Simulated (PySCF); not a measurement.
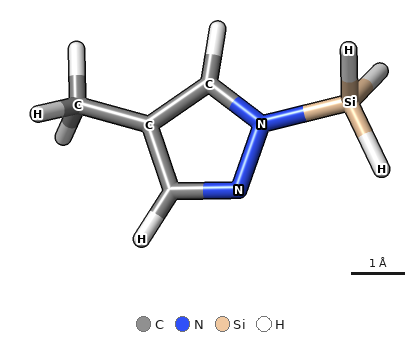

The input geometry (stick view, seen at a tilt). Bond lengths as drawn: C–C 1.37 to 1.49 Å, C–H 1.07 to 1.09 Å, C–N 1.31 to 1.36 Å, H–Si 1.45 to 1.47 Å, N–N 1.34 Å and N–Si 1.75 Å.

## NMR shielding calculation, with input and output: C$_{4}$H$_{8}$N$_{2}$Si

System: C$_{4}$H$_{8}$N$_{2}$Si, SMILES Cc1cnn([SiH3])c1.
Method: GIAO PBE0/pcSseg-1 NMR shielding, non-relativistic, gas phase (PySCF 2.14.0).

The geometry comes from this level: GFN2-xTB. Figures and captions count atoms from 1; the log counts them from 0 in places.

## The input
```
{"job": {"kind": "nmr", "xc": "PBE0", "basis": "pcSseg-1", "pop": false}, "charge": 0, "multiplicity": 1}
C     -2.577302    -0.089604    -0.046023
C     -1.105909    -0.024419    -0.260064
C     -0.098711    -0.027272     0.670384
N      1.087372     0.049325     0.015412
N      0.880065     0.100082    -1.312506
Si     2.728344     0.067654     0.633206
C     -0.417699     0.057598    -1.491390
H     -2.803468    -0.160832     1.015242
H     -2.997019    -0.957381    -0.553945
H     -3.060058     0.800501    -0.448625
H     -0.129785    -0.076830     1.740526
H      3.550891     0.284799    -0.543317
H      2.795108     1.150949     1.617380
H      2.965800    -1.219012     1.292916
H     -0.832769     0.086212    -2.480159
```

The first line tells a small driver script what to run in PySCF; the rest is the geometry in Å.

Run on 1 CPU thread, shared host.

Command:
```bash
OMP_NUM_THREADS=1 python <driver script> task.json out
```

## What the program printed
```
coarse grid: 13056 points
cycle   1  E = -555.6745101283  dE =  1.118e+00  |g| = 3.602e-01  |ddm| = 3.681e+00
cycle   2  E = -555.6609322339  dE =  1.358e-02  |g| = 4.411e-01  |ddm| = 8.988e-01
cycle   3  E = -555.7067265473  dE = -4.579e-02  |g| = 1.153e-01  |ddm| = 4.889e-01
cycle   4  E = -555.7094798905  dE = -2.753e-03  |g| = 3.756e-02  |ddm| = 1.183e-01
cycle   5  E = -555.7097863074  dE = -3.064e-04  |g| = 8.118e-03  |ddm| = 3.803e-02
cycle   6  E = -555.7097949298  dE = -8.622e-06  |g| = 4.744e-03  |ddm| = 8.983e-03
cycle   7  E = -555.7097997630  dE = -4.833e-06  |g| = 1.068e-03  |ddm| = 5.082e-03
final grid: 121720 points
cycle   8  E = -555.7472711225  dE = -2.846e-05  |g| = 6.572e-03  |ddm| = 3.632e-02
cycle   9  E = -555.7472685543  dE =  2.568e-06  |g| = 7.461e-03  |ddm| = 1.445e-02
cycle  10  E = -555.7472818741  dE = -1.332e-05  |g| = 1.084e-03  |ddm| = 7.653e-03
cycle  11  E = -555.7472821073  dE = -2.331e-07  |g| = 2.996e-04  |ddm| = 1.045e-03
cycle  12  E = -555.7472821249  dE = -1.769e-08  |g| = 1.067e-04  |ddm| = 3.331e-04
cycle  13  E = -555.7472821275  dE = -2.610e-09  |g| = 2.814e-05  |ddm| = 1.046e-04
cycle  14  E = -555.7472821277  dE = -1.550e-10  |g| = 1.049e-05  |ddm| = 2.909e-05
```

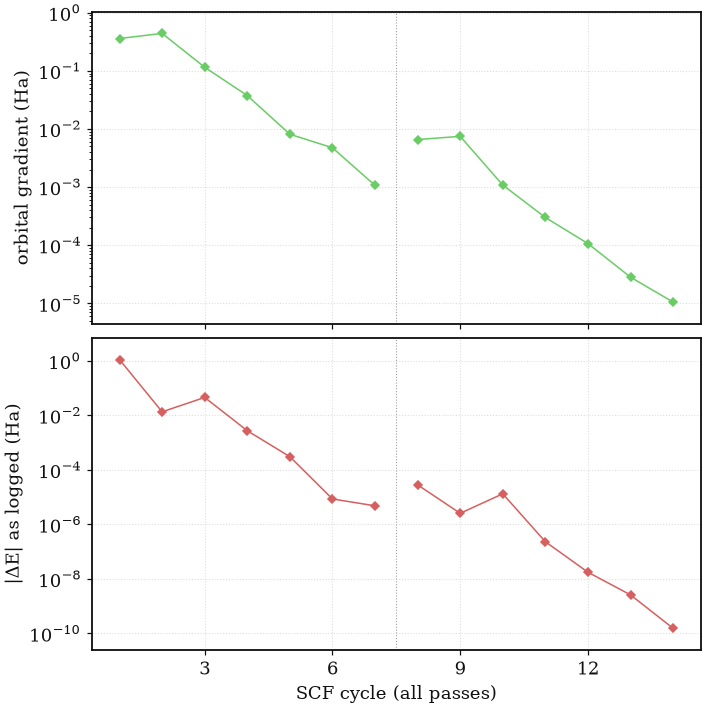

Convergence of the self-consistent field: orbital gradient and size of the energy change against the SCF cycle. The dotted line marks the change from a coarse to the final integration grid. The first 7 cycles use a coarse grid, the final grid takes over at cycle 8, and the field converges after 14 cycles in all.

```
converged SCF energy = -555.7472821277

GIAO shielding tensors (ppm)
atom      isotropic    diamagn.    paramagn.     s11        s22        s33       span
  0 C      175.663     243.363     -67.700    164.545    172.835    189.609     25.064
  1 C       61.284     266.438    -205.154    -11.298     44.799    150.351    161.649
  2 C       50.399     252.321    -201.922    -32.327     52.359    131.165    163.492
  3 N       50.320     331.368    -281.048    -55.709     57.701    148.967    204.676
  4 N      -99.895     323.297    -423.192   -344.916   -105.138    150.370    495.286
  5 Si     396.421     880.830    -484.409    352.365    388.126    448.771     96.406
  6 C       39.089     250.127    -211.038    -51.967     44.999    124.234    176.201
  7 H       29.496      28.752       0.744     24.059     29.060     35.370     11.311
  8 H       29.338      27.510       1.828     24.657     27.366     35.991     11.334
  9 H       29.341      27.491       1.850     24.699     27.301     36.024     11.325
 10 H       24.336      34.303      -9.966     21.735     23.645     27.630      5.895
 11 H       26.346      29.099      -2.754     22.312     25.925     30.800      8.488
 12 H       26.551      29.443      -2.891     23.009     25.283     31.362      8.353
 13 H       26.561      29.335      -2.774     23.188     24.947     31.547      8.359
 14 H       24.054      31.912      -7.857     21.793     23.617     26.753      4.959
```

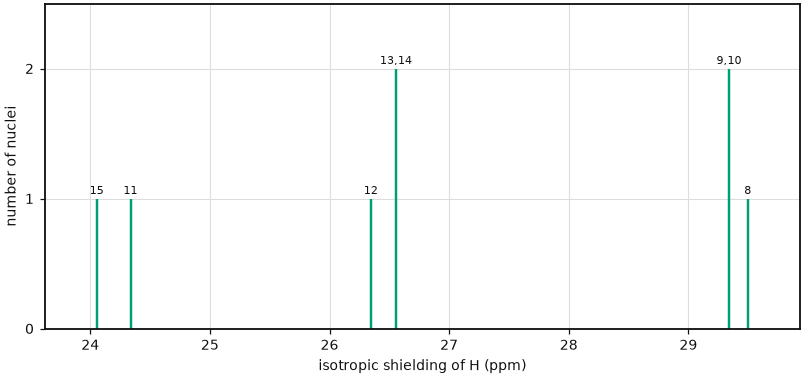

Isotropic shieldings of the hydrogen nuclei in this fixed geometry, labelled by atom number; shielding grows to the right, so chemical shift grows to the left. The least shielded is H15 (24.1 ppm), the most shielded H8 (29.5 ppm).

## Key numbers

```csv
quantity,value
outcome,converged
total energy,−555.747282 hartree
HOMO,−6.86 eV
LUMO,0.33 eV
dipole moment,1.93 D
"isotropic shielding, C",39.1 to 175.7 ppm
"isotropic shielding, N",−99.9 to 50.3 ppm
"isotropic shielding, Si",396.4 ppm
"isotropic shielding, H",24.1 to 29.5 ppm
wall time,11 s
peak memory,0.77 GiB
```

Hardware: one thread of AMD EPYC 9R45. The machine was shared with other jobs.
